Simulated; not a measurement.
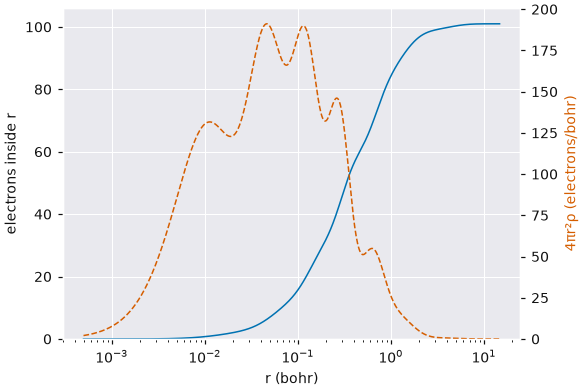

Fig. 1: The number of electrons inside radius r (solid) and the radial density 4πr²ρ (dashed). The count levels off at 101 electrons. Half of them lie within 0.336 bohr, 90 % within 1.35 bohr and 99 % within 4.32 bohr. The radial density has minima at 0.0189, 0.0749, 0.195 and 0.502 bohr, where the count stands at 1.9, 11.4, 31.3 and 62.2; these part the shells that the density resolves.

# Run report: Md, atomic calculation

System: atomic mendelevium (Md) in the configuration [Rn] 5f13 7s2.
Method: non-relativistic Kohn-Sham, LDA (Slater exchange, Perdew-Wang correlation), spin-unpolarised, spherical densities, point nucleus (the in-house radial solver).

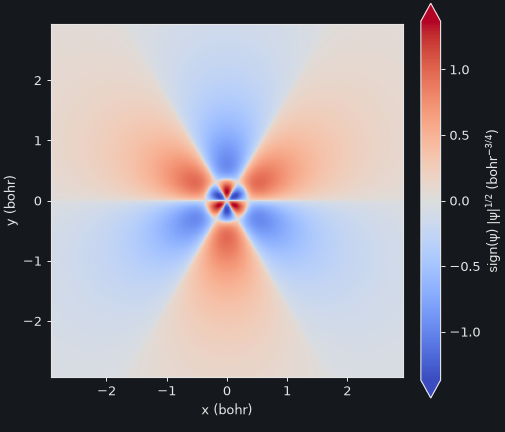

Fig. 2: The 5f(y(3x²−y²)) orbital. In the xy plane through the nucleus, the colour gives the signed square root of ψ. The radial function comes from the spherical calculation and is multiplied by a real spherical harmonic; the overall sign is chosen so that the largest lobe of P(r) is positive. It has three nodal planes that hold the z axis and 1 radial node, at r = 0.357 bohr. The outermost maximum of P² lies at 0.775 bohr, ⟨r⟩ = 0.998 bohr, 90 % of the charge lies within 1.58 bohr, and the eigenvalue is −15.0 eV, with 13 electrons in the shell.

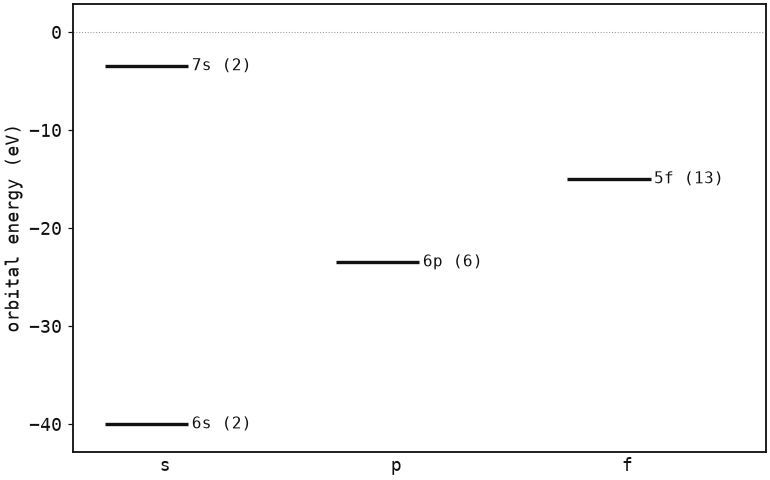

Fig. 3: The outer levels are drawn (occupations in brackets). The highest occupied level is 7s at −3.48 eV. The highest 3 occupied levels, from the top down, are 7s (−3.48 eV), 5f (−15.0 eV), 6p (−23.5 eV). The open 5f shell lies under a filled one.

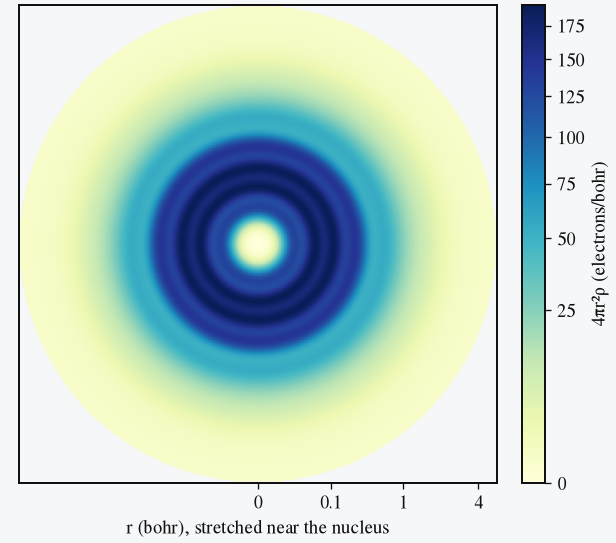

Fig. 4: The radial density 4πr²ρ as a disc about the nucleus, with the radius drawn as r to the power 0.3. There are 5 maxima, at r = 0.0113, 0.0463, 0.114, 0.261 and 0.624 bohr, parted by minima at 0.0189, 0.0749, 0.195 and 0.502 bohr, inside which lie 1.9, 11.4, 31.3 and 62.2 electrons. The configuration has 7 principal shells, so not every shell has a maximum of its own.

These pictures come from the run below.

**Input file**
```
Z 101
configuration [Rn] 5f13 7s2
relativity non-relativistic
functional lda,pw
spin unpolarised
nucleus point
```

Energies in input and log are in hartree, lengths in bohr.

**The program's output**
```
1s      1   2.0000       -4478.83794752
2s      1   2.0000        -791.48452489
2p      1   6.0000        -768.38255767
3s      1   2.0000        -205.33539293
3p      1   6.0000        -193.75416230
3d      1  10.0000        -172.04178606
4s      1   2.0000         -54.02649758
4p      1   6.0000         -48.49622868
4d      1  10.0000         -38.11419237
4f      1  14.0000         -23.56977917
5s      1   2.0000         -11.66568058
5p      1   6.0000          -9.39413818
5d      1  10.0000          -5.34694040
5f      1  13.0000          -0.55206107
6s      1   2.0000          -1.47104960
6p      1   6.0000          -0.86363743
7s      1   2.0000          -0.12794642
Etot -32024.736986814365
Ekin 32016.679674705083
Encl -76028.67456112485
Eh 12484.309901369188
Exc -497.0520017637904
err 1.7864455631084577e-08
it 14
```

**Results in brief**

- outcome: converged
- total energy: −32024.7370 hartree
- kinetic energy: 32016.6797 hartree
- electron–nucleus energy: −76028.6746 hartree
- Hartree energy: 12484.3099 hartree
- exchange–correlation energy: −497.052002 hartree
- radius at density 0.001 e/bohr³: 5.36 bohr
- SCF iterations: 14
- hardware: 1 CPU thread, shared host

**Remarks**

Relativity is left out, which matters for an atom this heavy.

Cost: the run behind this took 0.14 s on one thread (processor not recorded).
